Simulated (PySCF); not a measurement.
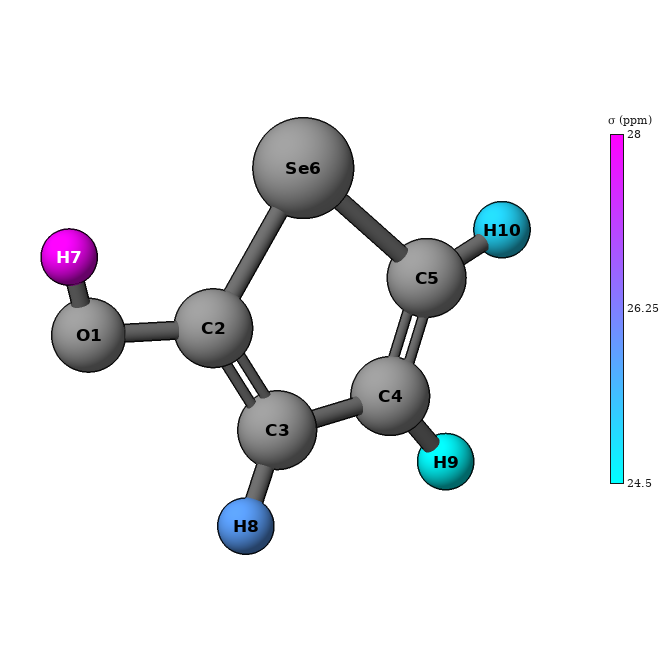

Atoms are coloured by their isotropic NMR shieldings (H only, the others grey). Geometry: a frame of a GFN2-xTB molecular-dynamics simulation, not a minimum. Method: GIAO PBE0/pcSseg-1 NMR shielding, non-relativistic, gas phase (PySCF 2.14.0).

Give the isotropic NMR shieldings of the H atoms atom by atom.

| atom | σ (ppm) |
| --- | --- |
| H7 | 27.94 |
| H8 | 25.78 |
| H9 | 24.55 |
| H10 | 25.02 |

The PBE0/pcSseg-1 NMR shielding run behind this (10 atoms in its input) took 38 s of wall time on one thread (processor not recorded).
